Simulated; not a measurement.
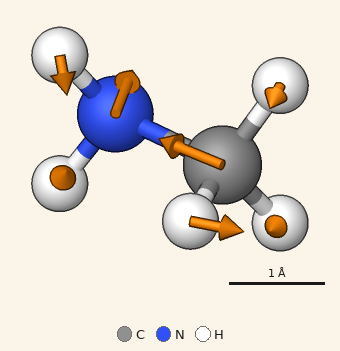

This is a relaxation of CH$_{5}$N. The starting structure is drawn; orange arrows show the displacements, magnified 30 times. The two geometries are superimposed by the best rigid fit.

Style: ball-and-stick. Shown at a tilt.

Computed with RKS PBE0-D4/def2-TZVP. (force threshold 0.005 eV/Å; at most 200 steps)

Question: What happened in the run?

Answer: Over 4 geometry steps the energy falls by 0.62 kcal/mol. Largest force component: 0.97 eV/Å at the start, 0.0014 eV/Å at the end. The largest moves after the best rigid fit, 0.028 Å, are those of C and N atoms. Largest moves by element: N 0.028 Å, C 0.028 Å, H 0.020 Å. Among the contacts that change: C–N 1.468 → 1.453 Å, C–H 1.090 → 1.100 Å. Among the angles between lasting bonds that change: N–C–H 111.9° → 115.4°, H–C–H 110.2° → 107.7°.

The PBE0-D4/def2-TZVP relaxation behind this (7 atoms in its input) needed 3 s of wall time on 4 threads of Arm Neoverse V1. The command was `dft run in.yaml --threads 4 --pin off --events-out ev --progress --plain --max-ram 9574MiB`. The host was shared, and the program was a development build.
